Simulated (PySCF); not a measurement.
# CH₈SeSi₃: core binding energies at several levels of theory, part 3 of 4

PySCF 2.14.0. Atoms count from 0. The steps go on from the part before.

**7. Core holes by ΔSCF: HF, X2C**

Job settings and geometry (Å):

```
{"job": {"kind": "xps", "xc": "HF"}, "charge": 0, "multiplicity": 1}
Si    -2.236719     0.186980    -0.848385
Si    -0.206738     0.947699     0.033963
C      0.684880    -0.305676     1.148638
Si     2.078190    -0.654418    -0.083820
Se     1.402401     0.915468    -1.623788
H     -2.683754     1.100035    -1.944697
H     -2.019810    -1.182399    -1.409062
H     -3.308527     0.121165     0.195133
H     -0.344584     2.304535     0.649436
H      1.052085     0.158354     2.077055
H      0.084516    -1.190137     1.410042
H      2.049653    -2.041741    -0.635823
H      3.450908    -0.377843     0.436274
```

Level: delta-SCF UKS HF, pcX-2 on the ionised atom, pcseg-1 elsewhere, spin-free X2C.

The log of the run:

```text
ground state, core basis on atom 0 (Si), 177 functions
  cycle   1  E = -3332.55328603  |g| = 4.09e-01
  cycle   2  E = -3332.62332987  |g| = 1.71e-01
  cycle   3  E = -3332.63410609  |g| = 5.32e-02
  cycle   4  E = -3332.63554351  |g| = 1.08e-02
  cycle   5  E = -3332.63559416  |g| = 2.94e-03
  cycle   6  E = -3332.63559957  |g| = 8.19e-04
  cycle   7  E = -3332.63560023  |g| = 2.20e-04
  E(ground) = -3332.63560023 Eh
hole in Si 1s of atom 0
  cycle   1  E = -3263.69380686  |g| = 4.32e+00
  cycle   2  E = -3264.65299674  |g| = 1.02e+00
  cycle   3  E = -3264.75627664  |g| = 8.22e-02
  cycle   4  E = -3264.75826232  |g| = 1.65e-02
  cycle   5  E = -3264.75844270  |g| = 5.43e-03
  cycle   6  E = -3264.75848361  |g| = 2.60e-03
  cycle   7  E = -3264.75849901  |g| = 1.48e-03
  cycle   8  E = -3264.75850616  |g| = 6.63e-04
  cycle   9  E = -3264.75850764  |g| = 2.40e-04
  E(ion) = -3264.75850764 Eh   <S^2> = 0.7553   hole on atom = 1.000   binding energy = 1847.030 eV
hole in Si 2p of atom 0
  cycle   1  E = -3328.40449072  |g| = 1.20e+00
  cycle   2  E = -3328.70427012  |g| = 4.02e-01
  cycle   3  E = -3328.73507457  |g| = 3.07e-02
  cycle   4  E = -3328.73574658  |g| = 1.28e-02
  cycle   5  E = -3328.73591498  |g| = 5.91e-03
  cycle   6  E = -3328.73599157  |g| = 2.85e-03
  cycle   7  E = -3328.73601445  |g| = 1.31e-03
  cycle   8  E = -3328.73601998  |g| = 5.23e-04
  cycle   9  E = -3328.73602075  |g| = 2.06e-04
  E(ion) = -3328.73602075 Eh   <S^2> = 0.7631   hole on atom = 1.002   binding energy = 106.113 eV
  2p3/2 = 105.913 eV   2p1/2 = 106.507 eV
ground state, core basis on atom 1 (Si), 177 functions
  cycle   1  E = -3332.63888380  |g| = 7.28e-02
  cycle   2  E = -3332.63907652  |g| = 6.92e-03
  cycle   3  E = -3332.63908698  |g| = 2.28e-03
  cycle   4  E = -3332.63908879  |g| = 7.05e-04
  cycle   5  E = -3332.63908907  |g| = 1.76e-04
  E(ground) = -3332.63908907 Eh
hole in Si 1s of atom 1
  cycle   1  E = -3263.66844732  |g| = 4.32e+00
  cycle   2  E = -3264.56364908  |g| = 1.09e+00
  cycle   3  E = -3264.73165420  |g| = 1.74e-01
  cycle   4  E = -3264.74716922  |g| = 4.98e-02
  cycle   5  E = -3264.74879790  |g| = 7.58e-03
  cycle   6  E = -3264.74889874  |g| = 3.62e-03
  cycle   7  E = -3264.74892500  |g| = 2.18e-03
  cycle   8  E = -3264.74894065  |g| = 1.21e-03
  cycle   9  E = -3264.74894722  |g| = 6.20e-04
  cycle  10  E = -3264.74894920  |g| = 2.51e-04
  E(ion) = -3264.74894920 Eh   <S^2> = 0.7569   hole on atom = 1.000   binding energy = 1847.385 eV
hole in Si 2p of atom 1
  cycle   1  E = -3328.38208102  |g| = 1.22e+00
  cycle   2  E = -3328.64495709  |g| = 5.00e-01
  cycle   3  E = -3328.72525108  |g| = 6.85e-02
  cycle   4  E = -3328.72848419  |g| = 2.22e-02
  cycle   5  E = -3328.72902052  |g| = 8.32e-03
  cycle   6  E = -3328.72921159  |g| = 5.17e-03
  cycle   7  E = -3328.72930112  |g| = 3.18e-03
  cycle   8  E = -3328.72935189  |g| = 1.38e-03
  cycle   9  E = -3328.72936099  |g| = 4.79e-04
  E(ion) = -3328.72936099 Eh   <S^2> = 0.7757   hole on atom = 1.002   binding energy = 106.389 eV
  2p3/2 = 106.177 eV   2p1/2 = 106.771 eV
ground state, core basis on atom 2 (C), 166 functions
  cycle   1  E = -3332.57289293  |g| = 2.74e-02
  cycle   2  E = -3332.57298932  |g| = 4.38e-03
  cycle   3  E = -3332.57299533  |g| = 2.00e-03
  cycle   4  E = -3332.57299669  |g| = 4.12e-04
  E(ground) = -3332.57299669 Eh
hole in C 1s of atom 2
  cycle   1  E = -3321.34322081  |g| = 1.50e+00
  cycle   2  E = -3321.66964945  |g| = 8.48e-01
  cycle   3  E = -3321.91976237  |g| = 1.13e-01
  cycle   4  E = -3321.92556659  |g| = 2.23e-02
  cycle   5  E = -3321.92612846  |g| = 1.40e-02
  cycle   6  E = -3321.92649511  |g| = 7.07e-03
  cycle   7  E = -3321.92662350  |g| = 1.89e-03
  cycle   8  E = -3321.92663165  |g| = 4.88e-04
  E(ion) = -3321.92663165 Eh   <S^2> = 0.7864   hole on atom = 1.000   binding energy = 289.702 eV
ground state, core basis on atom 3 (Si), 177 functions
  cycle   1  E = -3332.63922417  |g| = 7.29e-02
  cycle   2  E = -3332.63942300  |g| = 8.48e-03
  cycle   3  E = -3332.63943684  |g| = 3.15e-03
  cycle   4  E = -3332.63943972  |g| = 7.22e-04
  cycle   5  E = -3332.63944002  |g| = 2.21e-04
  E(ground) = -3332.63944002 Eh
hole in Si 1s of atom 3
  cycle   1  E = -3263.66577351  |g| = 4.32e+00
  cycle   2  E = -3264.57186290  |g| = 1.07e+00
  cycle   3  E = -3264.72141191  |g| = 1.55e-01
  cycle   4  E = -3264.73317459  |g| = 4.49e-02
  cycle   5  E = -3264.73449449  |g| = 7.66e-03
  cycle   6  E = -3264.73460034  |g| = 3.77e-03
  cycle   7  E = -3264.73462890  |g| = 2.18e-03
  cycle   8  E = -3264.73464404  |g| = 1.13e-03
  cycle   9  E = -3264.73464938  |g| = 5.78e-04
  cycle  10  E = -3264.73465102  |g| = 2.12e-04
  E(ion) = -3264.73465102 Eh   <S^2> = 0.7566   hole on atom = 1.000   binding energy = 1847.783 eV
hole in Si 2p of atom 3
  cycle   1  E = -3328.38020239  |g| = 1.21e+00
  cycle   2  E = -3328.64743256  |g| = 4.73e-01
  cycle   3  E = -3328.71410706  |g| = 6.29e-02
  cycle   4  E = -3328.71677567  |g| = 2.13e-02
  cycle   5  E = -3328.71726943  |g| = 8.30e-03
  cycle   6  E = -3328.71745140  |g| = 5.04e-03
  cycle   7  E = -3328.71753163  |g| = 2.95e-03
  cycle   8  E = -3328.71757187  |g| = 1.31e-03
  cycle   9  E = -3328.71757974  |g| = 4.48e-04
  E(ion) = -3328.71757974 Eh   <S^2> = 0.7728   hole on atom = 1.002   binding energy = 106.719 eV
  2p3/2 = 106.507 eV   2p1/2 = 107.101 eV
```

It took 62 s on 1 thread of Arm Neoverse V1, shared host; peak memory 0.7 GiB.

Binding energies by hole, beside the orbital energy of the ground state; the difference holds orbital relaxation and, for a density functional, its self-interaction error:

```csv
hole,stands for,environment,ΔSCF (eV; 2p as the shell's mean),−ε (eV),⟨S²⟩
Si1s on Si0,Si0,"silicon bonded to Si, 3 H",1847.03,1876.0,0.755
Si2p on Si0,Si0,"silicon bonded to Si, 3 H",106.11,115.1,0.763
Si1s on Si1,Si1,"silicon bonded to C, Se, Si, H, in a 4-membered ring",1847.38,1876.8,0.757
Si2p on Si1,Si1,"silicon bonded to C, Se, Si, H, in a 4-membered ring",106.37,115.8,0.776
C1s on C2,C2,sp3 CH2 bonded to 2 Si,289.70,305.6,0.786
Si1s on Si3,Si3,"silicon bonded to C, Se, 2 H, in a 4-membered ring",1847.78,1876.9,0.757
Si2p on Si3,Si3,"silicon bonded to C, Se, 2 H, in a 4-membered ring",106.71,115.9,0.773
```

With the spin-orbit splitting: Si0 2p3/2 105.91, 2p1/2 106.51 eV; Si1 2p3/2 106.18, 2p1/2 106.77 eV; Si3 2p3/2 106.51, 2p1/2 107.10 eV. The table gives each 2p level as the mean over the whole 2p shell (two parts 2p3/2, one part 2p1/2), which differs a little from the single hole in the log.

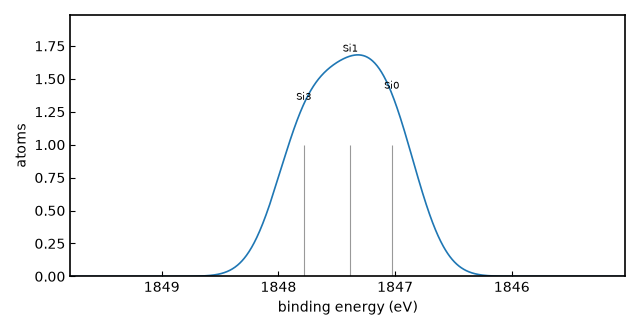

The Si1s photoelectron lines, weighted by the number of atoms. Lines are broadened to a width of 0.60 eV (Gaussian).

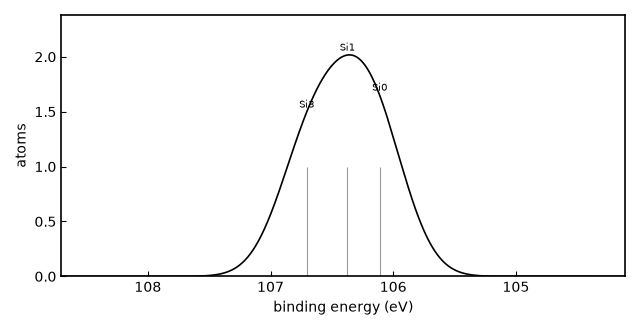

The Si2p photoelectron lines, weighted by the number of atoms. Lines are broadened to a width of 0.60 eV (Gaussian).

**8. X-ray photoelectron lines: SCAN, X2C**

The job, as its differences from that of step 7:

```diff
@@ -1,2 +1,2 @@
-{"job": {"kind": "xps", "xc": "HF"}, "charge": 0, "multiplicity": 1}
+{"job": {"kind": "xps", "basis": "pcX-1"}, "charge": 0, "multiplicity": 1}
 Si    -2.236719     0.186980    -0.848385
```

Method: delta-SCF UKS SCAN, pcX-1 on the ionised atom, pcseg-1 elsewhere, spin-free X2C.

The log of the run:

```text
ground state, core basis on atom 0 (Si), 157 functions
  cycle   1  E = -3336.52003415  |g| = 4.67e-01
  cycle   2  E = -3336.44859488  |g| = 6.44e-01
  cycle   3  E = -3336.58345433  |g| = 4.52e-02
  cycle   4  E = -3336.58416131  |g| = 2.26e-02
  cycle   5  E = -3336.58432655  |g| = 9.33e-03
  cycle   6  E = -3336.58435872  |g| = 2.62e-03
  cycle   7  E = -3336.58435574  |g| = 7.86e-04
  cycle   8  E = -3336.58435673  |g| = 2.69e-04
  E(ground) = -3336.64689882 Eh
hole in Si 1s of atom 0
  cycle   1  E = -3267.66030918  |g| = 4.35e+00
  cycle   2  E = -3266.64088757  |g| = 2.37e+00
  cycle   3  E = -3264.43639775  |g| = 1.74e+00
  cycle   4  E = -3268.49565943  |g| = 5.07e-01
  cycle   5  E = -3268.68427649  |g| = 2.50e-01
  cycle   6  E = -3268.72300373  |g| = 1.00e-01
  cycle   7  E = -3268.72929981  |g| = 4.58e-02
  cycle   8  E = -3268.73076696  |g| = 8.71e-03
  cycle   9  E = -3268.73081214  |g| = 4.09e-03
  cycle  10  E = -3268.73082391  |g| = 9.64e-04
  cycle  11  E = -3268.73082399  |g| = 3.55e-04
  E(ion) = -3268.80194696 Eh   <S^2> = 0.7525   hole on atom = 1.000   binding energy = 1846.155 eV
hole in Si 2p of atom 0
  cycle   1  E = -3332.31497244  |g| = 1.23e+00
  cycle   2  E = -3331.68653965  |g| = 1.32e+00
  cycle   3  E = -3332.49489750  |g| = 4.26e-01
  cycle   4  E = -3332.63356856  |g| = 1.48e-01
  cycle   5  E = -3332.64451217  |g| = 7.80e-02
  cycle   6  E = -3332.64876515  |g| = 2.48e-02
  cycle   7  E = -3332.64916396  |g| = 6.76e-03
  cycle   8  E = -3332.64918841  |g| = 2.51e-03
  cycle   9  E = -3332.64919324  |g| = 6.17e-04
  cycle  10  E = -3332.64919305  |g| = 2.23e-04
  E(ion) = -3332.72408968 Eh   <S^2> = 0.7527   hole on atom = 1.002   binding energy = 106.745 eV
  2p3/2 = 106.536 eV   2p1/2 = 107.156 eV
ground state, core basis on atom 1 (Si), 157 functions
  cycle   1  E = -3336.58359737  |g| = 1.82e-01
  cycle   2  E = -3336.58371498  |g| = 3.50e-02
  cycle   3  E = -3336.58380863  |g| = 2.40e-02
  cycle   4  E = -3336.58403025  |g| = 5.99e-03
  cycle   5  E = -3336.58404421  |g| = 1.85e-03
  cycle   6  E = -3336.58404163  |g| = 3.26e-04
  E(ground) = -3336.64702030 Eh
hole in Si 1s of atom 1
  cycle   1  E = -3267.63185972  |g| = 4.35e+00
  cycle   2  E = -3267.22843729  |g| = 2.33e+00
  cycle   3  E = -3267.69528333  |g| = 1.13e+00
  cycle   4  E = -3268.57156157  |g| = 4.40e-01
  cycle   5  E = -3268.69450669  |g| = 1.69e-01
  cycle   6  E = -3268.71053042  |g| = 7.90e-02
  cycle   7  E = -3268.71454707  |g| = 1.72e-02
  cycle   8  E = -3268.71475851  |g| = 4.75e-03
  cycle   9  E = -3268.71477202  |g| = 1.74e-03
  cycle  10  E = -3268.71477412  |g| = 5.84e-04
  cycle  11  E = -3268.71477382  |g| = 3.76e-04
  E(ion) = -3268.78650733 Eh   <S^2> = 0.7532   hole on atom = 1.000   binding energy = 1846.579 eV
hole in Si 2p of atom 1
  cycle   1  E = -3332.28849592  |g| = 1.24e+00
  cycle   2  E = -3331.74455458  |g| = 1.38e+00
  cycle   3  E = -3332.48311700  |g| = 4.42e-01
  cycle   4  E = -3332.61903171  |g| = 1.49e-01
  cycle   5  E = -3332.63167246  |g| = 7.26e-02
  cycle   6  E = -3332.63539641  |g| = 1.51e-02
  cycle   7  E = -3332.63553293  |g| = 5.73e-03
  cycle   8  E = -3332.63555324  |g| = 1.62e-03
  cycle   9  E = -3332.63555658  |g| = 6.87e-04
  cycle  10  E = -3332.63555616  |g| = 3.39e-04
  E(ion) = -3332.71084248 Eh   <S^2> = 0.7540   hole on atom = 1.002   binding energy = 107.109 eV
  2p3/2 = 106.858 eV   2p1/2 = 107.480 eV
ground state, core basis on atom 2 (C), 145 functions
  cycle   1  E = -3336.48676130  |g| = 4.60e-02
  cycle   2  E = -3336.48620164  |g| = 6.03e-02
  cycle   3  E = -3336.48732650  |g| = 5.99e-03
  cycle   4  E = -3336.48733649  |g| = 2.82e-03
  cycle   5  E = -3336.48734081  |g| = 8.29e-04
  cycle   6  E = -3336.48733914  |g| = 2.46e-04
  E(ground) = -3336.59225105 Eh
hole in C 1s of atom 2
  cycle   1  E = -3325.24100250  |g| = 1.51e+00
  cycle   2  E = -3324.15732294  |g| = 1.99e+00
  cycle   3  E = -3325.71822100  |g| = 4.38e-01
  cycle   4  E = -3325.76202759  |g| = 3.01e-01
  cycle   5  E = -3325.82856257  |g| = 7.14e-02
  cycle   6  E = -3325.83157147  |g| = 7.84e-03
  cycle   7  E = -3325.83162345  |g| = 3.88e-03
  cycle   8  E = -3325.83163798  |g| = 1.82e-03
  cycle   9  E = -3325.83164027  |g| = 9.61e-04
  cycle  10  E = -3325.83164144  |g| = 2.68e-04
  E(ion) = -3325.93549959 Eh   <S^2> = 0.7697   hole on atom = 1.000   binding energy = 289.985 eV
ground state, core basis on atom 3 (Si), 157 functions
  cycle   1  E = -3336.58422637  |g| = 1.84e-01
  cycle   2  E = -3336.58383556  |g| = 5.81e-02
  cycle   3  E = -3336.58336328  |g| = 6.64e-02
  cycle   4  E = -3336.58462892  |g| = 8.95e-03
  cycle   5  E = -3336.58464722  |g| = 3.91e-03
  cycle   6  E = -3336.58465242  |g| = 1.71e-04
  E(ground) = -3336.64766508 Eh
hole in Si 1s of atom 3
  cycle   1  E = -3267.63121189  |g| = 4.35e+00
  cycle   2  E = -3267.23625707  |g| = 2.31e+00
  cycle   3  E = -3267.77730283  |g| = 1.08e+00
  cycle   4  E = -3268.56193943  |g| = 4.35e-01
  cycle   5  E = -3268.68107856  |g| = 1.80e-01
  cycle   6  E = -3268.69983821  |g| = 7.73e-02
  cycle   7  E = -3268.70363895  |g| = 1.73e-02
  cycle   8  E = -3268.70384565  |g| = 4.98e-03
  cycle   9  E = -3268.70386635  |g| = 1.43e-03
  cycle  10  E = -3268.70386734  |g| = 5.25e-04
  cycle  11  E = -3268.70386923  |g| = 3.72e-04
  E(ion) = -3268.77527057 Eh   <S^2> = 0.7531   hole on atom = 1.000   binding energy = 1846.902 eV
hole in Si 2p of atom 3
  cycle   1  E = -3332.28854182  |g| = 1.23e+00
  cycle   2  E = -3331.81003548  |g| = 1.32e+00
  cycle   3  E = -3332.47572500  |g| = 4.37e-01
  cycle   4  E = -3332.61094494  |g| = 1.43e-01
  cycle   5  E = -3332.62241856  |g| = 7.16e-02
  cycle   6  E = -3332.62595551  |g| = 1.60e-02
  cycle   7  E = -3332.62611077  |g| = 5.35e-03
  cycle   8  E = -3332.62613188  |g| = 1.50e-03
  cycle   9  E = -3332.62613280  |g| = 4.43e-04
  E(ion) = -3332.70070221 Eh   <S^2> = 0.7536   hole on atom = 1.002   binding energy = 107.402 eV
  2p3/2 = 107.154 eV   2p1/2 = 107.776 eV
```

Run time: 45 s. Hardware: 1 thread of Arm Neoverse V1, shared host; peak memory 0.46 GiB.

Binding energies by hole, beside the orbital energy of the ground state; the difference holds orbital relaxation and, for a density functional, its self-interaction error:

```csv
hole,stands for,environment,ΔSCF (eV; 2p as the shell's mean),−ε (eV),⟨S²⟩
Si1s on Si0,Si0,"silicon bonded to Si, 3 H",1846.16,1793.3,0.753
Si2p on Si0,Si0,"silicon bonded to Si, 3 H",106.74,96.2,0.753
Si1s on Si1,Si1,"silicon bonded to C, Se, Si, H, in a 4-membered ring",1846.58,1794.1,0.753
Si2p on Si1,Si1,"silicon bonded to C, Se, Si, H, in a 4-membered ring",107.07,96.9,0.754
C1s on C2,C2,sp3 CH2 bonded to 2 Si,289.98,273.7,0.770
Si1s on Si3,Si3,"silicon bonded to C, Se, 2 H, in a 4-membered ring",1846.90,1794.1,0.753
Si2p on Si3,Si3,"silicon bonded to C, Se, 2 H, in a 4-membered ring",107.36,96.9,0.754
```

With the spin-orbit splitting: Si0 2p3/2 106.54, 2p1/2 107.16 eV; Si1 2p3/2 106.86, 2p1/2 107.48 eV; Si3 2p3/2 107.15, 2p1/2 107.78 eV. The table gives each 2p level as the mean over the whole 2p shell (two parts 2p3/2, one part 2p1/2), which differs a little from the single hole in the log.

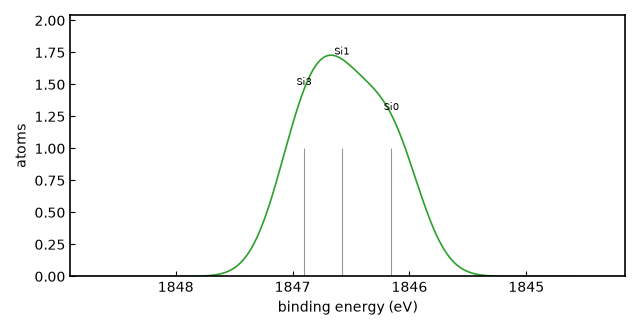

The Si1s photoelectron lines, weighted by the number of atoms. Lines are broadened to a width of 0.60 eV (Gaussian).

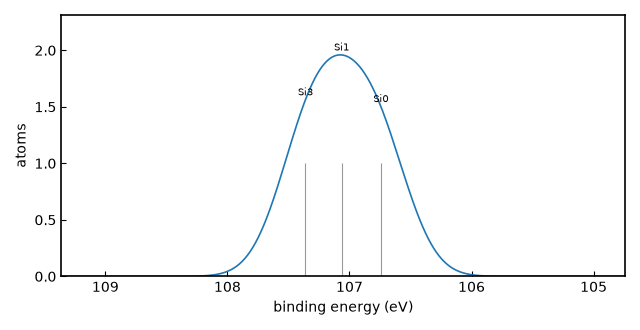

The Si2p photoelectron lines, weighted by the number of atoms. Lines are broadened to a width of 0.60 eV (Gaussian).

[end of part 3 of 4]
